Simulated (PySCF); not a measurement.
**Co²⁺: atomic calculation**

System: Co²⁺, configuration 1s2 2s2 2p6 3s2 3p6 3d6 4s1, multiplicity 4.
Method: unrestricted r2SCANh, x2c-QZVPPall, spin-free X2C-1e, Gaussian nucleus (PySCF).

### Input
```python
from pyscf import gto, scf, dft, mp, cc
import basis_set_exchange as bse
mol = gto.M(atom="Co 0 0 0", charge=2, spin=3, symmetry="D2h",
            basis=gto.basis.parse(bse.get_basis("x2c-QZVPPall", elements=["Co"], fmt="nwchem")),
            nucmod="G")
mf = dft.UKS(mol, xc="HYB_MGGA_XC_R2SCANH").sfx2c1e()
mf.irrep_nelec = {'Ag': (5, 4), 'B1g': (1, 1), 'B2g': (1, 0), 'B3g': (1, 0), 'B1u': (2, 2), 'B2u': (2, 2), 'B3u': (2, 2)}
mf.kernel()
```

The script is an equivalent of what the driver set up; the driver started from orbitals of its own, so the log can be shorter than this script's would be, and it computed the properties (radii, ⟨L²⟩, response) afterwards. It held the occupations shell by shell, which the script's counts by irreducible representation don't always enforce.

Hardware: 1 CPU thread, shared host.

### The program's output (extracts)
```
damping factor = 0
level_shift factor = 0
DIIS = <class 'pyscf.scf.diis.CDIIS'>
diis_start_cycle = 1
diis_space = 10
diis_damp = 0
SCF conv_tol = 1e-09
SCF conv_tol_grad = None
number electrons alpha = 14  beta = 11
XC functionals = HYB_MGGA_XC_R2SCANH
    M. Bursch, H. Neugebauer, S. Ehlert, and S. Grimme.,  J. Chem. Phys. 156, 134105 (2022)
cycle= 1 E= -1392.06243233383  delta_E= -0.0103  |g|= 0.0394  |ddm|= 0.206
cycle= 2 E= -1392.06250111612  delta_E= -6.88e-05  |g|= 0.0371  |ddm|= 0.069
cycle= 3 E= -1392.06271261993  delta_E= -0.000212  |g|= 0.00197  |ddm|= 0.0149
cycle= 4 E= -1392.06271321317  delta_E= -5.93e-07  |g|= 0.000219  |ddm|= 0.00455
cycle= 5 E= -1392.06271323127  delta_E= -1.81e-08  |g|= 1.43e-05  |ddm|= 0.00116
cycle= 6 E= -1392.06271323129  delta_E= -2.05e-11  |g|= 4.41e-06  |ddm|= 8.87e-05
converged SCF energy = -1392.06271323129  <S^2> = 4.7534737  2S+1 = 4.4736892
```

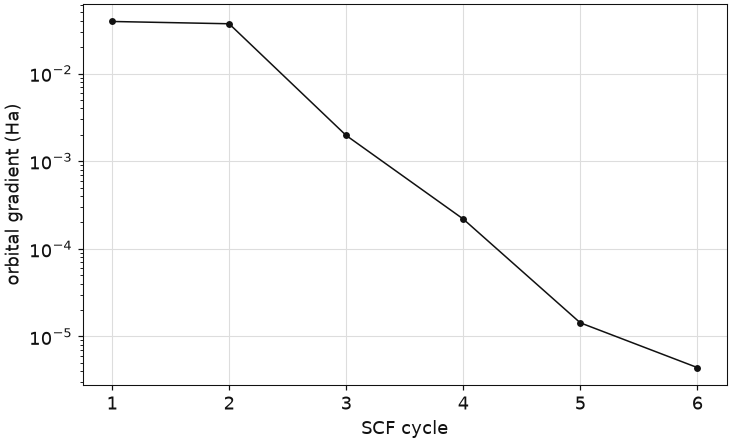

Figure 1. Convergence: orbital gradient against the SCF cycle. The residual falls almost steadily, with no more than small rises or pauses. It goes from 0.039 to 4.4×10⁻⁶ in 6 steps.

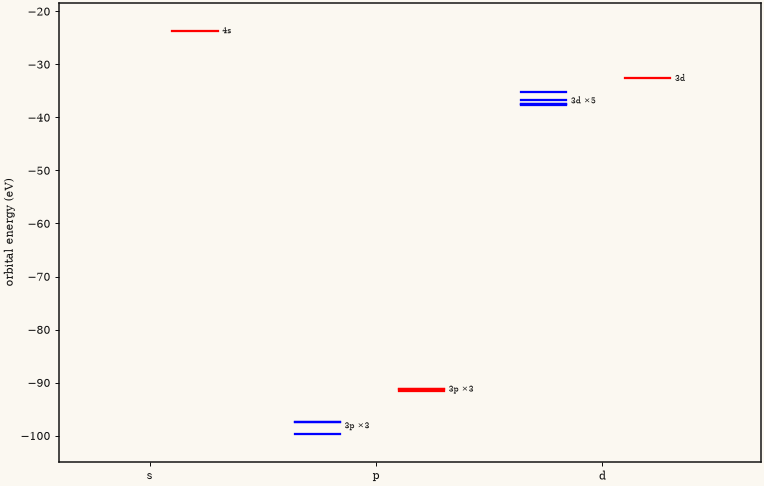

Figure 2. Orbital energies of the mean field, from the top down to −99.6 eV, by angular momentum, α spin at the left of each column and β at the right; ×n counts the orbitals under one label. Empty levels that the record names by l alone aren't drawn. The highest filled orbital is 4s β at −23.7 eV, the lowest empty one d β at −29.1 eV.

### Summary

| quantity | value |
| --- | --- |
| outcome | converged |
| total energy | −1392.0627 hartree |
| ⟨S²⟩ | 4.753 |
| ⟨L²⟩ | 6.01 |
| SCF iterations | 6 |
| CPU time | 5.2 s (integrals apart) |

### Notes

The driver held the occupations shell by shell, and empty d levels lie below the filled 4s. The script shown fixes the counts by irreducible representation only, so by itself it can fall to another configuration. This is not the ground configuration of the species. ⟨S²⟩ is 4.75 where a pure state of this multiplicity has 3.75, so the determinant is spin-contaminated.
